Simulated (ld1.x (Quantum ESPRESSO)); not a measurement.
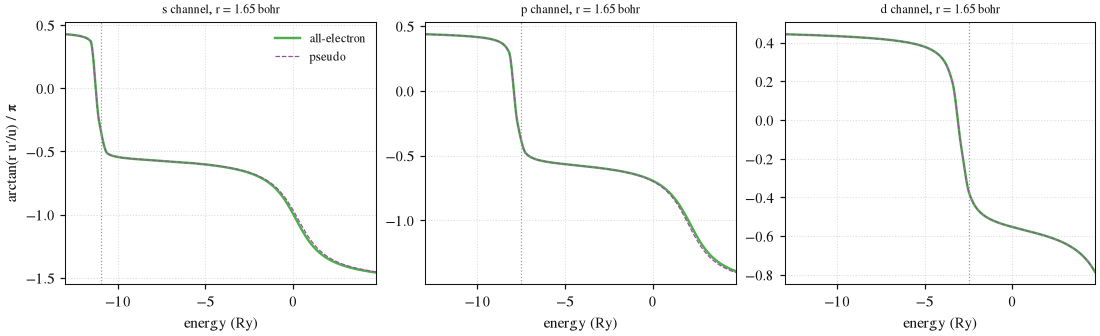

Fig. 1: Unwrapped phase arctan(r u′/u) in units of π against energy, all-electron (solid) and pseudo (dashed); the pseudo phase is matched to the all-electron one at the reference energy. Here u = r R(r). The dotted line marks the reference energy of the channel.

- Ghost states: the plot shows none: the two phases stay within 0.11 rad of each other in all channels drawn. The separate test gives: no ghost state below the valence levels in the s, p, d, f channels.
- Poles, where the radial function vanishes at the test radius: s: all-electron at -10.7 Ry, pseudo at -10.7 Ry; p: all-electron at -7.1 Ry, pseudo at -7.1 Ry; d: all-electron at -1.5 Ry, pseudo at -1.5 Ry.
- Range over which the phases agree within 0.05 rad: s: up to about -0.8 Ry; p: up to about 1.2 Ry; d: over the whole range drawn. The potential isn't sound: the pseudo-atom misses its own reference levels by up to 0.29 eV.

# Run report: Sb, pseudopotential generation (part 1 of 2)

System: antimony (Sb, Z = 51), core [Ar] 3d10, reference valence 4s2 4p6 4d10 5s1.75 5p3.25, valence charge 23.
Method: TM potential, LDA (PZ), scalar-relativistic, made with ld1.x (Quantum ESPRESSO) 7.5.

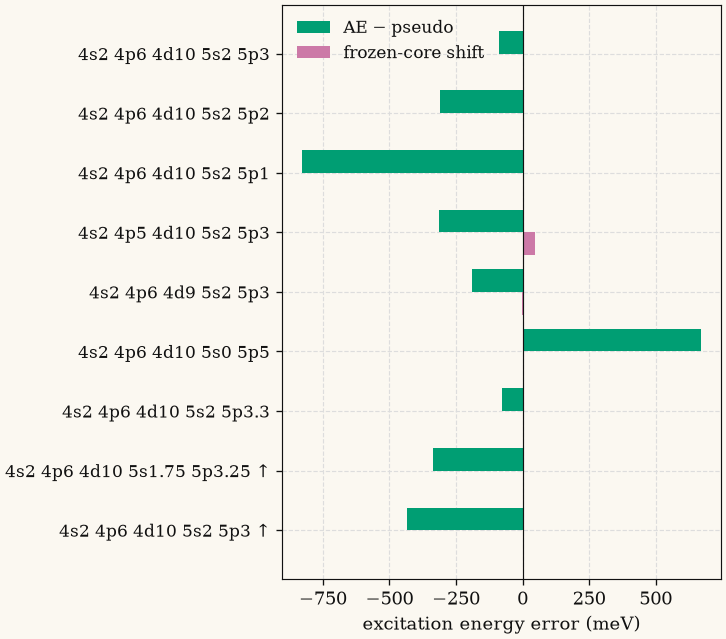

Fig. 2: Errors, all-electron minus pseudo, of the energies of valence configurations relative to the unpolarised reference 4s2 4p6 4d10 5s1.75 5p3.25. An arrow marks spin-polarised runs filled by Hund’s rule. The frozen-core shift is the all-electron excitation energy with the core held at its reference shape less the relaxed one.

- Worst configuration: 4s2 4p6 4d10 5s2 5p1 (charge +2): the error is -830 meV on an all-electron energy of +22.74 eV relative to the reference, or 3.6 %. Note that the pseudo-atom misses its own reference levels by up to 0.29 eV.
- Configurations within 10 meV and within 50 meV: 0 and 0 of 9.
- Errors in meV: 4s2 4p6 4d10 5s2 5p3: -90; 4s2 4p6 4d10 5s2 5p2: -311; 4s2 4p6 4d10 5s2 5p1: -830; 4s2 4p5 4d10 5s2 5p3: -314; 4s2 4p6 4d9 5s2 5p3: -189; 4s2 4p6 4d10 5s0 5p5: +672; 4s2 4p6 4d10 5s2 5p3.3: -76; 4s2 4p6 4d10 5s1.75 5p3.25 ↑: -336; 4s2 4p6 4d10 5s2 5p3 ↑: -436.

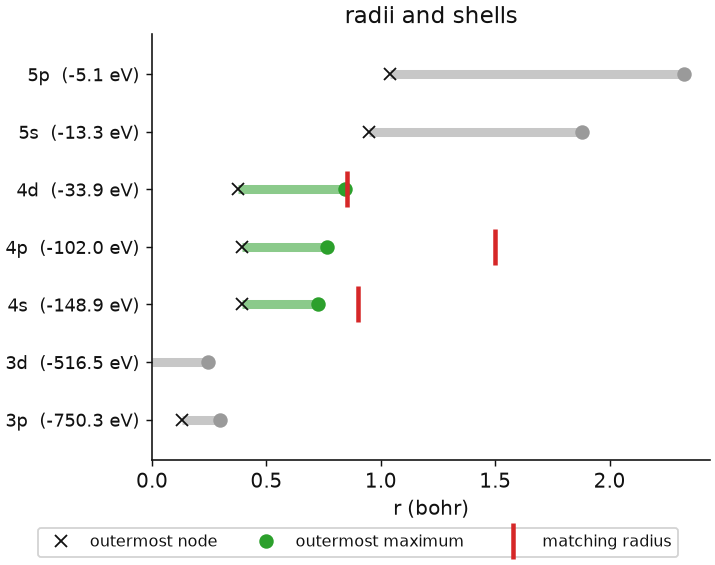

Fig. 3: Outer shells of the all-electron reference atom: each bar runs from the outermost node (or the nucleus) to the outermost maximum of u(r); the tick is the radius chosen for the pseudo-wave. Shells without a tick have no pseudo-wave of their own. Levels, nodes and maxima are from ld1.x, scalar-relativistic.

- Radii against the shells: 4s: 0.90 bohr, outside the maximum; 4p: 1.50 bohr, outside the maximum; 4d: 0.85 bohr, outside the maximum.

These pictures come from the run below.

## The input
```
 &input
   title='Sb', zed=51., rel=1, dft='PZ', iswitch=3,
   config='[Kr] 4d10 5s1.75 5p3.25',
   nld=3, rlderiv=1.65, eminld=-13.0, emaxld=5.0, deld=0.04
 /
 &inputp
   pseudotype=2, tm=.true., lloc=-1, rcloc=1.20,
   nlcc=.true., rcore=0.40,
   file_pseudopw='Sb.UPF', file_wfcaegen='ae.wfc', file_wfcncgen='nc.wfc', file_beta='beta', file_chi='chi'
 /
3
4S  1  0   2.00   0.00  0.90  0.90  0.0
4P  2  1   6.00   0.00  1.50  1.50  0.0
4D  3  2  10.00   0.00  0.85  0.85  0.0
 &test
   configts(1)='4s2 4p6 4d10 5s1.75 5p3.25'
 /
```

## Input of the test run
```
 &input
   title='Sb', zed=51., rel=1, dft='PZ', iswitch=2,
   config='[Kr] 4d10 5s1.75 5p3.25'
 /
 &test
   file_pseudo='Sb.UPF', nconf=10,
   configts(1)='4s2 4p6 4d10 5s1.75 5p3.25',
   configts(2)='4s2 4p6 4d10 5s2 5p3',
   configts(3)='4s2 4p6 4d10 5s2 5p2',
   configts(4)='4s2 4p6 4d10 5s2 5p1',
   configts(5)='4s2 4p5 4d10 5s2 5p3',
   configts(6)='4s2 4p6 4d9 5s2 5p3',
   configts(7)='4s2 4p6 4d10 5s0 5p5',
   configts(8)='4s2 4p6 4d10 5s2 5p3.3',
   configts(9)='4s2 4p6 4d10 5s1.75 5p3.25', lsdts(9)=1,
   configts(10)='4s2 4p6 4d10 5s2 5p3', lsdts(10)=1
 /
```

Command:
```bash
ld1.x < Sb.in > Sb.out
```

## Output
```
     Program LD1 v.7.5
     --------------------------- All-electron run ----------------------------

     Sb
     scalar relativistic calculation

     atomic number is 51.00
     dft =PZ   lsd =0 sic =0 latt =0  beta=0.20 tr2=1.0E-14
     Exchange-correlation= PZ
                           (   1   1   0   0   0   0   0)
     mesh =1243 r(mesh) =  98.80758 a.u. xmin = -7.00 dx = 0.01250
     1 Ry =  13.60569312 eV, c = 137.03599908

     n l     nl                  e(Ry)          e(Ha)          e(eV)
     1 0     1S 1( 2.00)     -2224.8925     -1112.4462    -30271.2041
     2 0     2S 1( 2.00)      -338.6556      -169.3278     -4607.6436
     2 1     2P 1( 6.00)      -304.2102      -152.1051     -4138.9900
     3 0     3S 1( 2.00)       -66.3779       -33.1889      -903.1167
     3 1     3P 1( 6.00)       -55.1486       -27.5743      -750.3348
     4 0     4S 1( 2.00)       -10.9411        -5.4705      -148.8606
     4 1     4P 1( 6.00)        -7.4945        -3.7473      -101.9683
     3 2     3D 1(10.00)       -37.9619       -18.9810      -516.4984
     4 2     4D 1(10.00)        -2.4920        -1.2460       -33.9059
     5 0     5S 1( 1.75)        -0.9772        -0.4886       -13.2960
     5 1     5P 1( 3.25)        -0.3782        -0.1891        -5.1450

     final scf error:  5.3E-15 reached in  36 iterations

     Etot =  -12951.784845 Ry,   -6475.892423 Ha, -176218.009999 eV

     Ekin =   13542.871626 Ry,    6771.435813 Ha,  184260.155352 eV
     Encl =  -31334.365937 Ry,  -15667.182968 Ha, -426325.767139 eV
     Eh   =    5168.823696 Ry,    2584.411848 Ha,   70325.429021 eV
     Exc  =    -329.114231 Ry,    -164.557116 Ha,   -4477.827232 eV

     normalization and overlap integrals

     s(1S/1S) =  1.000000  <r> =   0.0284  <r2> =    0.0011  r(max) =   0.0184
     s(2S/2S) =  1.000000  <r> =   0.1227  <r2> =    0.0178  r(max) =   0.1034
     s(2P/2P) =  1.000000  <r> =   0.1072  <r2> =    0.0140  r(max) =   0.0826
     s(3S/3S) =  1.000000  <r> =   0.3311  <r2> =    0.1253  r(max) =   0.2991
     s(3P/3P) =  1.000000  <r> =   0.3292  <r2> =    0.1257  r(max) =   0.2954
     s(4S/4S) =  1.000000  <r> =   0.7907  <r2> =    0.7075  r(max) =   0.7266
     s(4P/4P) =  1.000000  <r> =   0.8523  <r2> =    0.8301  r(max) =   0.7639
     s(3D/3D) =  1.000000  <r> =   0.3056  <r2> =    0.1108  r(max) =   0.2449
     s(4D/4D) =  1.000000  <r> =   1.0312  <r2> =    1.2577  r(max) =   0.8442
     s(5S/5S) =  1.000000  <r> =   2.2087  <r2> =    5.5577  r(max) =   1.8789
     s(5P/5P) =  1.000000  <r> =   2.8841  <r2> =    9.6818  r(max) =   2.3237

     ------------------------ End of All-electron run ------------------------

     --------------------- Generating NC pseudopotential ---------------------

      Generating local potential from pseudized AE potential:
      Matching radius rcloc =   1.2000

      Local pseudo, rcloc= 1.213 Estimated cut-off energy=    16.94 Ry

      Computing core charge for nlcc:

       r > 0.40 : true rho core
       r < 0.40 : rho core = a sin(br)/r    a= 161.07  b=   6.30

      Integrated core pseudo-charge :  19.81

      Wfc   4S  rcut= 0.899  Using Troullier-Martins method

      Wfc   4P  rcut= 1.482  Using Troullier-Martins method

      Wfc   4D  rcut= 0.855  Using Troullier-Martins method

     ------------------- End of pseudopotential generation -------------------

     --------------------------- All-electron run ----------------------------

     Sb
     scalar relativistic calculation

     atomic number is 51.00
     dft =PZ   lsd =0 sic =0 latt =0  beta=0.20 tr2=1.0E-14
     Exchange-correlation= PZ
                           (   1   1   0   0   0   0   0)
     mesh =1243 r(mesh) =  98.80758 a.u. xmin = -7.00 dx = 0.01250
     1 Ry =  13.60569312 eV, c = 137.03599908

     n l     nl                  e(Ry)          e(Ha)          e(eV)
     1 0     1S 1( 2.00)     -2224.8925     -1112.4462    -30271.2041
     2 0     2S 1( 2.00)      -338.6556      -169.3278     -4607.6436
     2 1     2P 1( 6.00)      -304.2102      -152.1051     -4138.9900
     3 0     3S 1( 2.00)       -66.3779       -33.1889      -903.1167
     3 1     3P 1( 6.00)       -55.1486       -27.5743      -750.3348
     4 0     4S 1( 2.00)       -10.9411        -5.4705      -148.8606
     4 1     4P 1( 6.00)        -7.4945        -3.7473      -101.9683
     3 2     3D 1(10.00)       -37.9619       -18.9810      -516.4984
     4 2     4D 1(10.00)        -2.4920        -1.2460       -33.9059
     5 0     5S 1( 1.75)        -0.9772        -0.4886       -13.2960
     5 1     5P 1( 3.25)        -0.3782        -0.1891        -5.1450

     final scf error:  5.3E-15 reached in  36 iterations

     Etot =  -12951.784845 Ry,   -6475.892423 Ha, -176218.009999 eV

     Ekin =   13542.871626 Ry,    6771.435813 Ha,  184260.155352 eV
     Encl =  -31334.365937 Ry,  -15667.182968 Ha, -426325.767139 eV
     Eh   =    5168.823696 Ry,    2584.411848 Ha,   70325.429021 eV
     Exc  =    -329.114231 Ry,    -164.557116 Ha,   -4477.827232 eV

     normalization and overlap integrals

     s(1S/1S) =  1.000000  <r> =   0.0284  <r2> =    0.0011  r(max) =   0.0184
     s(2S/2S) =  1.000000  <r> =   0.1227  <r2> =    0.0178  r(max) =   0.1034
     s(2P/2P) =  1.000000  <r> =   0.1072  <r2> =    0.0140  r(max) =   0.0826
     s(3S/3S) =  1.000000  <r> =   0.3311  <r2> =    0.1253  r(max) =   0.2991
     s(3P/3P) =  1.000000  <r> =   0.3292  <r2> =    0.1257  r(max) =   0.2954
     s(4S/4S) =  1.000000  <r> =   0.7907  <r2> =    0.7075  r(max) =   0.7266
     s(4P/4P) =  1.000000  <r> =   0.8523  <r2> =    0.8301  r(max) =   0.7639
     s(3D/3D) =  1.000000  <r> =   0.3056  <r2> =    0.1108  r(max) =   0.2449
     s(4D/4D) =  1.000000  <r> =   1.0312  <r2> =    1.2577  r(max) =   0.8442
     s(5S/5S) =  1.000000  <r> =   2.2087  <r2> =    5.5577  r(max) =   1.8789
     s(5P/5P) =  1.000000  <r> =   2.8841  <r2> =    9.6818  r(max) =   2.3237

     ------------------------ End of All-electron run ------------------------

     Computing logarithmic derivative in   1.64780
     Computing logarithmic derivative in   1.64780
     Computing the partial wave expansion
     R is outside the sphere for l=    0 j= 0.00
     R is outside the sphere for l=    1 j= 0.00
     R is outside the sphere for l=    2 j= 0.00

     ---------------------- Testing the pseudopotential ----------------------

     Sb
     scalar relativistic calculation

     atomic number is 51.00   valence charge is 23.00
     dft =PZ   lsd =0 sic =0 latt =0  beta=0.20 tr2=1.0E-14
     mesh =1243 r(mesh) =  98.80758 xmin = -7.00 dx = 0.01250

     n l     nl             e AE (Ry)        e PS (Ry)    De AE-PS (Ry)
     1 0     4S   1( 2.00)      -10.94106      -10.94128        0.00022
     2 1     4P   1( 6.00)       -7.49453       -7.49453       -0.00000
     3 2     4D   1(10.00)       -2.49204       -2.49190       -0.00014
     2 0     5S   1( 1.75)       -0.97724       -0.95568       -0.02156  !
     3 1     5P   1( 3.25)       -0.37815       -0.38335        0.00520  !

     eps = 4.1E-15  iter = 17

     Etot =  -12951.784845 Ry,   -6475.892423 Ha, -176218.009999 eV
     Etotps =  -554.973573 Ry,    -277.486787 Ha,   -7550.800127 eV

     Ekin =     176.915948 Ry,      88.457974 Ha,    2407.064090 eV
     Encl =   -1015.074520 Ry,    -507.537260 Ha,  -13810.792420 eV
     Ehrt =     396.957851 Ry,     198.478926 Ha,    5400.886707 eV
     Ecxc =    -118.474417 Ry,     -59.237208 Ha,   -1611.926556 eV
     (Ecc =     -72.615440 Ry,     -36.307720 Ha,    -987.983396 eV)
     Epseu=       4.701565 Ry,       2.350783 Ha,      63.968051 eV

     ---------------------- End of pseudopotential test ----------------------
```

## Output of the test run (extracts)
```
     ---------------------- Testing the pseudopotential ----------------------

     Sb
     scalar relativistic calculation

     atomic number is 51.00   valence charge is 23.00
     dft =PZ   lsd =0 sic =0 latt =0  beta=0.20 tr2=1.0E-14
     mesh =1243 r(mesh) =  98.80758 xmin = -7.00 dx = 0.01250

     n l     nl             e AE (Ry)        e PS (Ry)    De AE-PS (Ry)
     1 0     4S   1( 2.00)      -10.94106      -10.94128        0.00022
     2 1     4P   1( 6.00)       -7.49453       -7.49453       -0.00000
     3 2     4D   1(10.00)       -2.49204       -2.49190       -0.00014
     2 0     5S   1( 1.75)       -0.97724       -0.95568       -0.02156  !
     3 1     5P   1( 3.25)       -0.37815       -0.38335        0.00520  !

     eps = 3.9E-15  iter = 17

     Etot =  -12951.784845 Ry,   -6475.892423 Ha, -176218.009999 eV
     Etotps =  -554.973573 Ry,    -277.486787 Ha,   -7550.800127 eV

     Ekin =     176.915948 Ry,      88.457974 Ha,    2407.064092 eV
     Encl =   -1015.074520 Ry,    -507.537260 Ha,  -13810.792421 eV
     Ehrt =     396.957851 Ry,     198.478926 Ha,    5400.886708 eV
     Ecxc =    -118.474417 Ry,     -59.237208 Ha,   -1611.926556 eV
     (Ecc =     -72.615440 Ry,     -36.307720 Ha,    -987.983396 eV)
     Epseu=       4.701565 Ry,       2.350783 Ha,      63.968051 eV

     ---------------------- End of pseudopotential test ----------------------

     ---------------------- Testing the pseudopotential ----------------------

     Sb
     scalar relativistic calculation

     atomic number is 51.00   valence charge is 23.00
     dft =PZ   lsd =0 sic =0 latt =0  beta=0.20 tr2=1.0E-14
     mesh =1243 r(mesh) =  98.80758 xmin = -7.00 dx = 0.01250

     n l     nl             e AE (Ry)        e PS (Ry)    De AE-PS (Ry)
     1 0     4S   1( 2.00)      -10.91385      -10.91743        0.00357
     2 1     4P   1( 6.00)       -7.46749       -7.47076        0.00326
     3 2     4D   1(10.00)       -2.46603       -2.46873        0.00270
     2 0     5S   1( 2.00)       -0.96200       -0.94197       -0.02003  !
     3 1     5P   1( 3.00)       -0.36739       -0.37369        0.00630  !

     eps = 7.0E-15  iter = 20

     Etot =  -12951.934048 Ry,   -6475.967024 Ha, -176220.040001 eV
     Etotps =  -555.116148 Ry,    -277.558074 Ha,   -7552.739963 eV
     dEtot_ae =      -0.149202 Ry
     dEtot_ps =      -0.142575 Ry,   Delta E=      -0.006627 Ry

     Ekin =     176.811623 Ry,      88.405811 Ha,    2405.644681 eV
     Encl =   -1015.614173 Ry,    -507.807086 Ha,  -13818.134767 eV
     Ehrt =     397.443982 Ry,     198.721991 Ha,    5407.500854 eV
     Ecxc =    -118.500351 Ry,     -59.250176 Ha,   -1612.279411 eV
     (Ecc =     -72.615440 Ry,     -36.307720 Ha,    -987.983396 eV)
     Epseu=       4.742770 Ry,       2.371385 Ha,      64.528679 eV

     ---------------------- End of pseudopotential test ----------------------

     ---------------------- Testing the pseudopotential ----------------------

     Sb
     scalar relativistic calculation

     atomic number is 51.00   valence charge is 23.00
     dft =PZ   lsd =0 sic =0 latt =0  beta=0.20 tr2=1.0E-14
     mesh =1243 r(mesh) =  98.80758 xmin = -7.00 dx = 0.01250

     n l     nl             e AE (Ry)        e PS (Ry)    De AE-PS (Ry)
     1 0     4S   1( 2.00)      -11.54419      -11.56217        0.01798  !
     2 1     4P   1( 6.00)       -8.09754       -8.11510        0.01756  !
     3 2     4D   1(10.00)       -3.09378       -3.11009        0.01631  !
     2 0     5S   1( 2.00)       -1.54031       -1.53469       -0.00561  !
     3 1     5P   1( 2.00)       -0.89919       -0.92553        0.02634  !

     eps = 7.1E-15  iter = 16

     Etot =  -12951.307777 Ry,   -6475.653888 Ha, -176211.519150 eV
     Etotps =  -554.473623 Ry,    -277.236811 Ha,   -7543.997957 eV
     dEtot_ae =       0.477069 Ry
     dEtot_ps =       0.499950 Ry,   Delta E=      -0.022882 Ry

     Ekin =     176.358224 Ry,      88.179112 Ha,    2399.475877 eV
     Encl =   -1000.856747 Ry,    -500.428374 Ha,  -13617.349765 eV
     Ehrt =     383.223108 Ry,     191.611554 Ha,    5214.016006 eV
     Ecxc =    -117.877133 Ry,     -58.938566 Ha,   -1603.800096 eV
     (Ecc =     -72.615440 Ry,     -36.307720 Ha,    -987.983396 eV)
     Epseu=       4.678925 Ry,       2.339463 Ha,      63.660022 eV

     ---------------------- End of pseudopotential test ----------------------

     ---------------------- Testing the pseudopotential ----------------------

     Sb
     scalar relativistic calculation

     atomic number is 51.00   valence charge is 23.00
     dft =PZ   lsd =0 sic =0 latt =0  beta=0.20 tr2=1.0E-14
     mesh =1243 r(mesh) =  98.80758 xmin = -7.00 dx = 0.01250

     n l     nl             e AE (Ry)        e PS (Ry)    De AE-PS (Ry)
     1 0     4S   1( 2.00)      -12.27665      -12.30736        0.03071  !
     2 1     4P   1( 6.00)       -8.82924       -8.85943        0.03019  !
     3 2     4D   1(10.00)       -3.82080       -3.84889        0.02808  !
     2 0     5S   1( 2.00)       -2.19172       -2.20216        0.01043  !
     3 1     5P   1( 1.00)       -1.50031       -1.55050        0.05019  !

     eps = 5.2E-15  iter = 17

     Etot =  -12950.113182 Ry,   -6475.056591 Ha, -176195.265860 eV
     Etotps =  -553.240913 Ry,    -276.620457 Ha,   -7527.226089 eV
     dEtot_ae =       1.671663 Ry
     dEtot_ps =       1.732660 Ry,   Delta E=      -0.060996 Ry

     Ekin =     175.612450 Ry,      87.806225 Ha,    2389.329105 eV
     Encl =    -983.772104 Ry,    -491.886052 Ha,  -13384.901346 eV
     Ehrt =     367.507184 Ry,     183.753592 Ha,    5000.189973 eV
     Ecxc =    -117.139021 Ry,     -58.569510 Ha,   -1593.757568 eV
     (Ecc =     -72.615440 Ry,     -36.307720 Ha,    -987.983396 eV)
     Epseu=       4.550577 Ry,       2.275288 Ha,      61.913748 eV

     ---------------------- End of pseudopotential test ----------------------
```

(Continued in part 2.) Outcome of the run: generated; the pseudo-atom misses its reference levels by up to 0.29 eV (5s, which has no pseudo-wave of its own).

The run behind this needed 4 s of wall time on one thread (processor not recorded).
